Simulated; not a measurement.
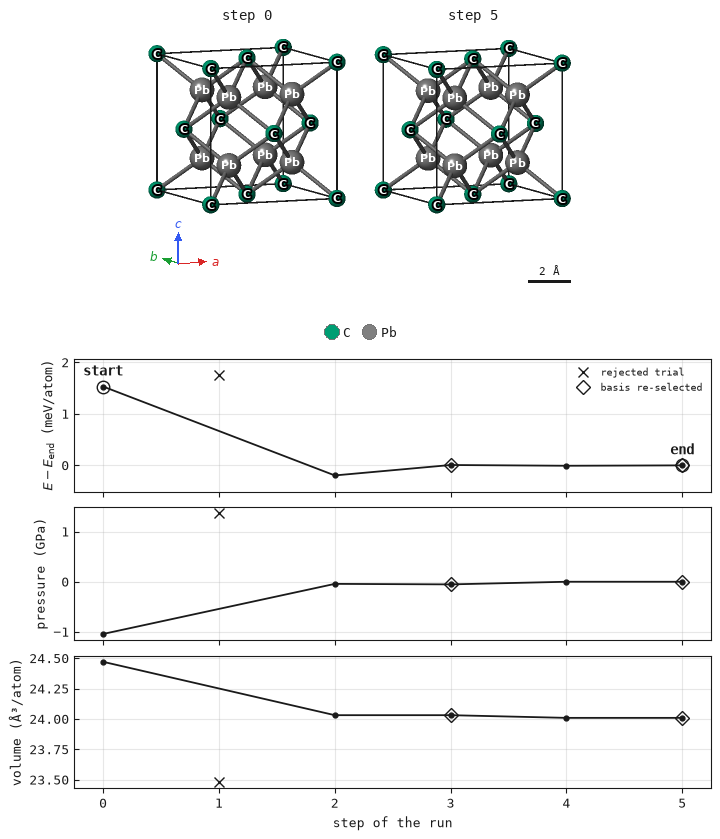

First and last geometry of a relaxation of solid Pb₂C (a generated structure, set up in Fm-3m), with the history of the run. A ball-and-stick model of the conventional cell (4 times the calculation's cell), seen from a free direction. Lengths and directions refer to the drawn axes.

Case: cell and atoms relaxed from a first guess.

These are results of DFT, PBE, PAW with the program's default frozen-core files, scalar-relativistic, not measurements. Set-up: plane-wave cutoff 420 eV; k-point mesh 10 × 10 × 10; occupations fermi dirac; smearing width 0.05 eV; no spin polarisation; cell and atoms relaxed; force threshold 0.005 eV/Å; at most 80 steps.

### Read the history and describe the run.

It converged. No atom moves by more than 0.005 Å relative to the cell. The volume changes by −1.9 %, with a = b = c 6.647 → 6.605 Å (−0.6 %). Near-neighbour distances that change, for instance: C–Pb 2.878 → 2.860 Å. The space group stays Fm-3m (No. 225). After 2 accepted moves (5 points after the start) the energy has fallen by 1.5 meV per atom. All forces vanish by symmetry, so only the cell relaxes. Pressure: −1.04 GPa at the start and 0.00 GPa at the end. The line search rejected the trial step at point 1 of the run, counted from 0. At 2 points the geometry stayed and the basis and grid were re-selected for the new cell (energy shift of 0.2 meV per atom at most each time).

Run time: the run behind this (3 atoms in its input) needed 15 s of wall time on one thread (processor not recorded). The program was a development build.
